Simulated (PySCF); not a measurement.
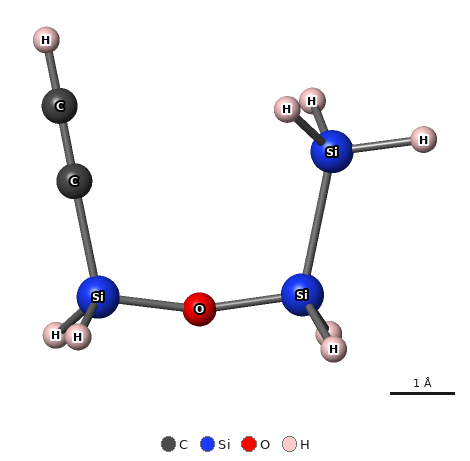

Figure 1. The structure (ball-and-stick view, seen on its broad side).

## Run report: C2H8OSi3, spin–spin coupling calculation

System: C2H8OSi3.
Method: KT2/6-31G* indirect spin-spin coupling, non-relativistic, gas phase (PySCF 2.14.0).

The geometry comes from this level: GFN2-xTB. It belongs to a series of runs on one base structure; here: KT2/6-31G*; grid level 3.

**The input**
```
{"job": {"kind": "j", "xc": "KT2", "basis": "6-31G*", "grid": 3}, "charge": 0, "multiplicity": 1}
C      2.006214     2.173596    -0.019719
C      1.960822     0.988329    -0.215254
Si     1.874934    -0.840411    -0.509720
O      0.386942    -1.357161    -0.139346
Si    -1.222228    -1.419907     0.090235
Si    -2.038007     0.702052     0.440169
H      2.052620     3.211350     0.150686
H      2.088770    -1.116629    -1.930890
H      2.774044    -1.543237     0.403873
H     -1.733120    -2.095538    -1.110925
H     -1.355739    -2.350755     1.217967
H     -3.506462     0.686764     0.391300
H     -1.606262     1.692899    -0.553215
H     -1.683206     1.268177     1.747739
```

The first line tells a small driver script what to run in PySCF; the rest is the geometry in Å.

Run as:
```bash
OMP_NUM_THREADS=1 python <driver script> task.json out
```

**What the program printed**
```
coarse grid: 13096 points
cycle   1  E = -1034.7070512209  dE =  5.218e-01  |g| = 9.188e-01  |ddm| = 3.572e+00
cycle   2  E = -1033.8583464335  dE =  8.487e-01  |g| = 2.141e+00  |ddm| = 3.173e+00
cycle   3  E = -1034.8632664827  dE = -1.005e+00  |g| = 2.696e-01  |ddm| = 2.706e+00
cycle   4  E = -1034.8763313885  dE = -1.306e-02  |g| = 1.819e-01  |ddm| = 5.086e-01
cycle   5  E = -1034.8813316886  dE = -5.000e-03  |g| = 1.361e-01  |ddm| = 2.383e-01
cycle   6  E = -1034.8862837869  dE = -4.952e-03  |g| = 9.929e-03  |ddm| = 1.133e-01
cycle   7  E = -1034.8863168816  dE = -3.309e-05  |g| = 2.259e-03  |ddm| = 1.756e-02
cycle   8  E = -1034.8863187613  dE = -1.880e-06  |g| = 4.082e-04  |ddm| = 4.069e-03
final grid: 178328 points
cycle   9  E = -1034.7490399980  dE = -2.581e-05  |g| = 1.257e-02  |ddm| = 2.746e-02
cycle  10  E = -1034.7489604448  dE =  7.955e-05  |g| = 2.348e-02  |ddm| = 3.233e-02
cycle  11  E = -1034.7490729301  dE = -1.125e-04  |g| = 2.970e-03  |ddm| = 2.183e-02
cycle  12  E = -1034.7490752538  dE = -2.324e-06  |g| = 3.534e-04  |ddm| = 3.461e-03
cycle  13  E = -1034.7490752681  dE = -1.426e-08  |g| = 2.816e-04  |ddm| = 5.171e-04
cycle  14  E = -1034.7490752908  dE = -2.271e-08  |g| = 2.014e-05  |ddm| = 2.538e-04
cycle  15  E = -1034.7490752910  dE = -1.569e-10  |g| = 4.810e-06  |ddm| = 3.780e-05
```

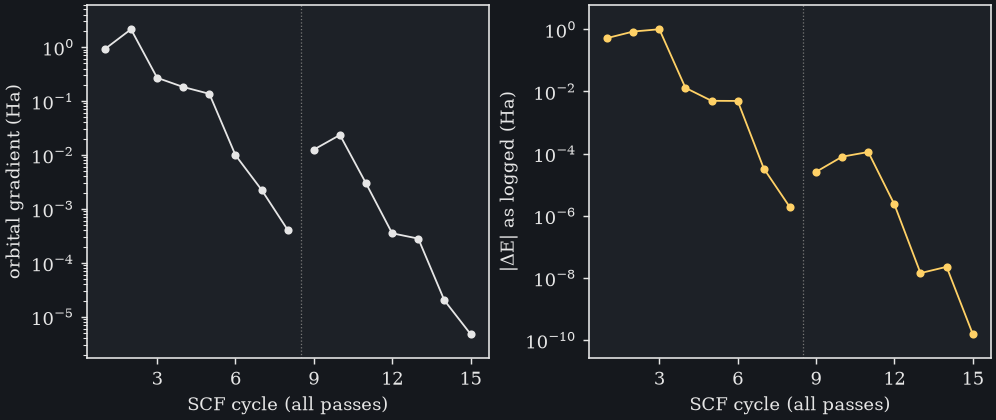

Figure 2. Convergence of the self-consistent field: orbital gradient and size of the energy change against the SCF cycle. The dotted line marks the change from a coarse to the final integration grid. The first 8 cycles use a coarse grid, the final grid takes over at cycle 9, and the field converges after 15 cycles in all.

```
converged SCF energy = -1034.7490752910

Indirect spin-spin couplings (Hz)
  i      j    bonds     total        FC       PSO       DSO        SD
  0 C    1 C    1    123.173   120.865     2.224     0.084         -
  0 C    2 Si   2    -10.355    -8.852    -0.969     0.067    -0.602
  0 C    3 O    3     -1.276    -1.356     0.056     0.025         -
  0 C    5 Si   5     -0.205    -0.201     0.005    -0.009    -0.000
  0 C    6 H    1    220.189   220.874    -1.207     0.522         -
  0 C    7 H    3      4.603     4.574     0.336    -0.308         -
  0 C    8 H    3      4.654     4.630     0.335    -0.312         -
  0 C   12 H    6      0.228     0.131    -0.096     0.193         -
  1 C    2 Si   1    -62.361   -63.479     1.625    -0.120    -0.386
  1 C    3 O    2     -1.444    -1.537     0.105    -0.011         -
  1 C    4 Si   3      0.292     0.272     0.003     0.009     0.008
  1 C    6 H    2     25.669    23.719     3.127    -1.178         -
  1 C    7 H    2     10.248    10.463    -0.102    -0.113         -
  1 C    8 H    2     10.005    10.230    -0.097    -0.128         -
  1 C   11 H    5     -0.429    -0.283     0.034    -0.180         -
  1 C   12 H    5      0.321     0.201    -0.101     0.221         -
  2 Si   3 O    1     -2.090     2.179    -4.540     0.072     0.198
  2 Si   4 Si   2     -3.318    -3.234    -0.297    -0.057     0.270
  2 Si   5 Si   3     -0.094    -0.081    -0.001    -0.013     0.001
  2 Si   6 H    3     -5.374    -5.403    -0.195     0.265    -0.041
  2 Si   7 H    1   -210.517  -210.735     1.173    -0.357    -0.598
  2 Si   8 H    1   -216.160  -216.386     1.190    -0.355    -0.609
  2 Si   9 H    3     -0.508    -0.632    -0.032     0.192    -0.036
  2 Si  10 H    3     -2.362    -2.483    -0.064     0.237    -0.052
  2 Si  11 H    4      0.322     0.151    -0.028     0.202    -0.003
  3 O    4 Si   1     -6.261    -2.786    -3.795     0.073     0.246
  3 O    5 Si   2      1.421     1.321    -0.112    -0.000     0.212
  3 O    6 H    4      0.815     0.740    -0.040     0.114         -
  3 O    7 H    2     -7.572    -7.709     0.052     0.085         -
  3 O    8 H    2    -10.273   -10.384     0.044     0.067         -
  3 O    9 H    2     -5.743    -5.735    -0.053     0.046         -
  3 O   10 H    2     -7.529    -7.503    -0.056     0.030         -
  3 O   11 H    3     -3.661    -3.842    -0.001     0.182         -
  3 O   12 H    3      0.297     0.318    -0.002    -0.019         -
  3 O   13 H    3      0.360     0.354    -0.017     0.022         -
  4 Si   5 Si   1     64.757    63.857    -1.220     0.042     2.078
  4 Si   7 H    3     -0.211    -0.312    -0.049     0.190    -0.040
  4 Si   8 H    3     -2.336    -2.441    -0.080     0.243    -0.059
  4 Si   9 H    1   -180.755  -181.144     1.280    -0.364    -0.527
  4 Si  10 H    1   -185.298  -185.707     1.307    -0.363    -0.534
  4 Si  11 H    2     -8.246    -8.165    -0.099     0.089    -0.071
  4 Si  12 H    2     -1.243    -1.336     0.022     0.124    -0.052
  4 Si  13 H    2     -1.840    -1.925     0.019     0.120    -0.054
  5 Si   8 H    4     -0.168    -0.257    -0.078     0.154     0.013
  5 Si   9 H    2    -14.677   -14.771    -0.026     0.162    -0.042
  5 Si  10 H    2    -14.468   -14.571    -0.022     0.168    -0.042
  5 Si  11 H    1   -155.525  -155.411     0.568    -0.199    -0.483
  5 Si  12 H    1   -176.967  -176.899     0.658    -0.220    -0.505
  5 Si  13 H    1   -172.041  -171.991     0.662    -0.211    -0.501
  6 H    7 H    4     -1.929    -1.323     0.535    -1.142         -
  6 H    8 H    4     -1.971    -1.357     0.535    -1.148         -
  6 H    9 H    6     -0.449     0.021     0.299    -0.768         -
  6 H   10 H    6     -0.437     0.016     0.288    -0.740         -
  6 H   11 H    7     -0.552    -0.096     0.162    -0.618         -
  6 H   12 H    7      0.255    -0.045    -0.070     0.369         -
  7 H    8 H    2     18.236    20.298     0.260    -2.323         -
  7 H    9 H    4      0.534     0.493     0.027     0.014         -
  7 H   10 H    4     -0.280     0.536     0.462    -1.278         -
  7 H   11 H    5     -0.471     0.115     0.227    -0.814         -
  7 H   13 H    5     -0.611    -0.012     0.269    -0.868         -
  8 H    9 H    4     -0.461     0.295     0.438    -1.194         -
  8 H   11 H    5     -0.488     0.220     0.287    -0.995         -
  8 H   12 H    5     -0.596    -0.025     0.275    -0.846         -
  8 H   13 H    5     -0.307    -0.046     0.137    -0.398         -
  9 H   10 H    2      5.250     6.737     0.144    -1.630         -
  9 H   11 H    3     -2.551    -2.289     0.018    -0.280         -
  9 H   12 H    3     -2.633    -2.121     0.080    -0.592         -
  9 H   13 H    3     12.854    14.352     0.361    -1.859         -
 10 H   11 H    3     -2.530    -1.973     0.105    -0.662         -
 10 H   12 H    3     11.547    13.038     0.362    -1.853         -
 10 H   13 H    3     -1.524    -1.257     0.008    -0.275         -
 11 H   12 H    2    -10.878    -9.435     0.248    -1.691         -
 11 H   13 H    2    -10.914    -9.471     0.262    -1.705         -
 12 H   13 H    2     -8.836    -7.446     0.202    -1.591         -
```

**Results in brief**

- outcome: converged
- total energy: −1034.749075 hartree
- HOMO: −6.73 eV
- LUMO: −1.44 eV
- dipole moment: 0.66 D
- hardware: 1 CPU thread, shared host
- wall time: 21 s
- peak memory: 0.49 GiB

Settings chosen away from the usual ones: KT2/6-31G*; grid level 3.

Hardware used: one thread of Arm Neoverse V2. The machine was shared with other jobs.
